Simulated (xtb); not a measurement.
# C3H5AlO (SMILES C#C[O][AlH][CH3]): GFN-FF

Aim: a structure relaxation of C3H5AlO. 

The results are computed with xtb 6.7.1.

2 further runs of the same task are left out: 1 that didn't finish, 1 set aside as unsound or not needed.

**1. The system as given**

C3H5AlO has 10 atoms, charge 0, and is taken as a singlet. As SMILES, `C#C[O][AlH][CH3]`. The shape was relaxed beforehand at GFN2-xTB. This is one conformer, not always the lowest. The run starts from this shape.

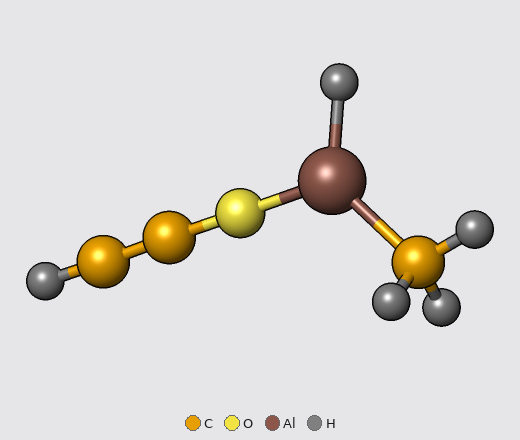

The structure, seen from a chosen angle (carbon amber, oxygen yellow, aluminium brown, hydrogen grey).

**2. A geometry optimisation at GFN-FF**

input.inp

```
$chrg 0
$spin 0
$end
```

struc.xyz

```xyz
10

C     -0.349104    -1.557958     2.955394
C     -0.453361    -1.054294     1.874759
O     -0.539699    -0.506089     0.716175
Al    -0.666228     0.201328    -0.784710
C      0.874307     1.063484    -1.696953
H     -0.285185    -2.004826     3.898093
H     -2.092555     0.087006    -1.326173
H      1.700481     0.361088    -1.854266
H      1.287247     1.888271    -1.105281
H      0.607195     1.470790    -2.674138
```

Launch:

```sh
$ xtb struc.xyz --gff --input input.inp -o -P 1 > struc.out 2> xtb.err
```

Standard output:

```text
* xtb version 6.7.1
[...]
   *** GEOMETRY OPTIMIZATION CONVERGED AFTER 13 ITERATIONS ***
[...]
         ::                     SUMMARY                     ::
         :::::::::::::::::::::::::::::::::::::::::::::::::::::
         :: total energy              -1.680519720815 Eh    ::
         :: gradient norm              0.000317349523 Eh/a0 ::
         ::.................................................::
         :: bond energy               -1.701545067297 Eh    ::
         :: angle energy               0.000029889728 Eh    ::
         :: torsion energy             0.000311917622 Eh    ::
         :: repulsion energy           0.077428441190 Eh    ::
         :: electrostat energy        -0.053804436042 Eh    ::
         :: dispersion energy         -0.003405253219 Eh    ::
         :: HB energy                  0.000000000000 Eh    ::
         :: XB energy                  0.000000000000 Eh    ::
         :: bonded atm energy          0.000464787202 Eh    ::
         :: external energy            0.000000000000 Eh    ::
         :: add. restraining           0.000000000000 Eh    ::
         :: total charge               0.000000000000 e     ::
[...]
molecular dipole:
                 x           y           z       tot (Debye)
 q only:        0.137       0.282      -0.497       1.493
           -------------------------------------------------
          |                Geometry Summary                 |
[...]
          | TOTAL ENERGY               -1.680519720815 Eh   |
          | GRADIENT NORM               0.000317349523 Eh/α |
           -------------------------------------------------
########################################################################
[WARNING] Runtime exception occurred
-1- gfnff_setup: Could not read topology file.
########################################################################
[...]
```

Standard error:

```text
normal termination of xtb
```

It also wrote xtbopt.xyz:

```text
10
 energy: -1.680519720815 gnorm: 0.000317349523 xtb: 6.7.1 (unknown-commit)
C           -0.32944364755373       -1.58633008977289        3.02228092107778
C           -0.42146951254111       -1.07087904106911        1.92644533782265
O           -0.52163585337143       -0.51693096474712        0.74900281731565
Al          -0.66257405466975        0.22715036783610       -0.83828947750599
C            0.86455465806696        1.06492575650048       -1.70434266361412
H           -0.25064810359089       -2.03804892670443        3.98429901372396
H           -2.10137068856798        0.18837149737662       -1.53493904771599
H            1.65923067985139        0.33613701061225       -1.83836634233140
H            1.24373433046727        1.87350161263087       -1.08545351322493
H            0.60272019190927        1.47090277733721       -2.67773704554758
```

Wall time 0.018 s (1 thread of Arm Neoverse V1, shared host).

Steps, from the record of the run:

```csv
step,energy from the first frame kept (eV)
0,0.0000
1,-0.1014
2,-0.1457
3,-0.1552
4,-0.1153
5,-0.1596
6,-0.1602
7,-0.1605
8,-0.1610
9,-0.1613
10,-0.1620
11,-0.1622
12,-0.1623
```

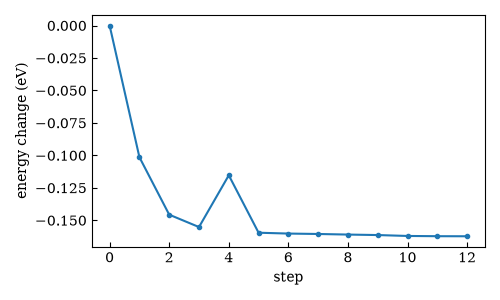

Energy along the run.

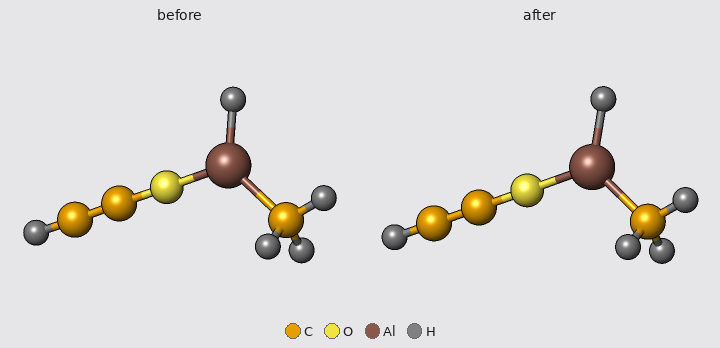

Before and after, at one scale.

After the run. Bond lengths: C1–C2 1.215 Å, C2–O3 1.305 Å, O3–Al4 1.759 Å, Al4–C5 1.945 Å, C1–H6 1.066 Å, Al4–H7 1.599 Å, C5–H8 1.087 Å, C5–H9 1.087 Å, C5–H10 1.087 Å. Some angles: C1–C2–O3 179.9°, C2–O3–Al4 179.8°, O3–Al4–C5 121.4°, C2–C1–H6 179.9°, O3–Al4–H7 117.1°, C5–Al4–H7 121.5°, Al4–C5–H8 109.9°, Al4–C5–H9 109.9°, Al4–C5–H10 111.7°, H8–C5–H9 108.3°.

**3. Results**

Level: GFN-FF.

| quantity | value |
| --- | --- |
| steric energy (arbitrary zero) | -1.68052 Eh |
| dipole moment (from atomic charges) | 1.49 D |
| dispersion energy | -8.94 kJ/mol |

What this shows: At the final geometry: Bond lengths: C1–C2 1.215 Å, C2–O3 1.305 Å, O3–Al4 1.759 Å, Al4–C5 1.945 Å, C1–H6 1.066 Å, Al4–H7 1.599 Å, C5–H8 1.087 Å, C5–H9 1.087 Å, C5–H10 1.087 Å. Some angles: C1–C2–O3 179.9°, C2–O3–Al4 179.8°, O3–Al4–C5 121.4°, C2–C1–H6 179.9°, O3–Al4–H7 117.1°, C5–Al4–H7 121.5°, Al4–C5–H8 109.9°, Al4–C5–H9 109.9°, Al4–C5–H10 111.7°, H8–C5–H9 108.3°. The optimisation took 13 steps and changed the energy by -0.162 eV.
